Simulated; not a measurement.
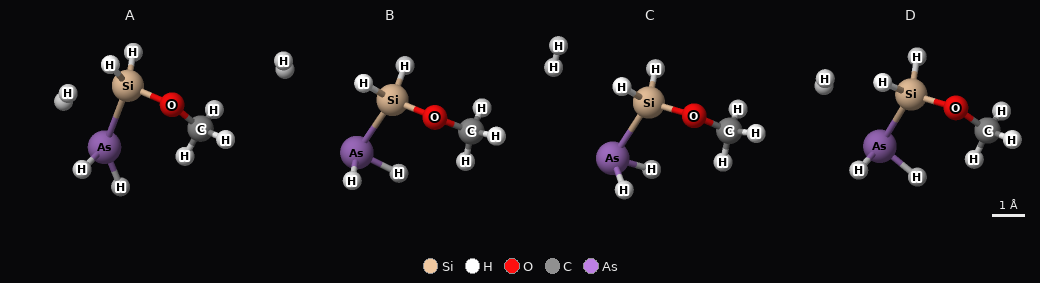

4 geometries from one relaxation of CH$_{9}$AsOSi (started from a transition state, displaced along its imaginary mode), in shuffled order. Style: ball-and-stick. Shown at a tilt.

Level of theory: RKS PBE0-D4/def2-TZVP. (force threshold 0.005 eV/Å; at most 200 steps)

### Put them in the order of the run, from the start to the converged end.

A, D, B, C. They are steps 0, 5, 11, 33, at +257.6 kJ/mol, +19.4 kJ/mol, +1.76 kJ/mol relative to the last. Over 30 accepted moves (33 points after the start) the energy falls by 257.6 kJ/mol. Largest force component: 7.1 eV/Å at the start, 0.0024 eV/Å at the end. The line search rejected the trial steps at points 13, 23, 26 of the run, counted from 0. The forces were under the threshold at step 21 (counted from 0), but the run went on from there. The atom that moves furthest after the best rigid fit is an H atom (1.83 Å). By element the largest moves are H 1.83 Å, As 0.67 Å, Si 0.55 Å, O 0.35 Å, C 0.29 Å. Near-neighbour distances that change, for instance: As–H 2.298 → 3.943 Å, H–Si 2.001 → 3.495 Å, As–H 1.999 → 3.418 Å, As–Si 2.670 → 2.366 Å. Bond angles that change, for instance: Si–As–H 141.7° → 92.2°, H–Si–As 137.3° → 108.8°, O–Si–As 101.5° → 115.3°. Among other motions, groups turn about As–Si by about 40°.

Timing: a run of the PBE0-D4/def2-TZVP calculation behind this (13 atoms in its input) took 75 s of wall time on 8 threads of Arm Neoverse V1. The command was `dft run in.yaml --threads 8 --pin off --events-out ev --progress --plain --max-ram 19148MiB`. The host was shared with other jobs. The program was a development build.
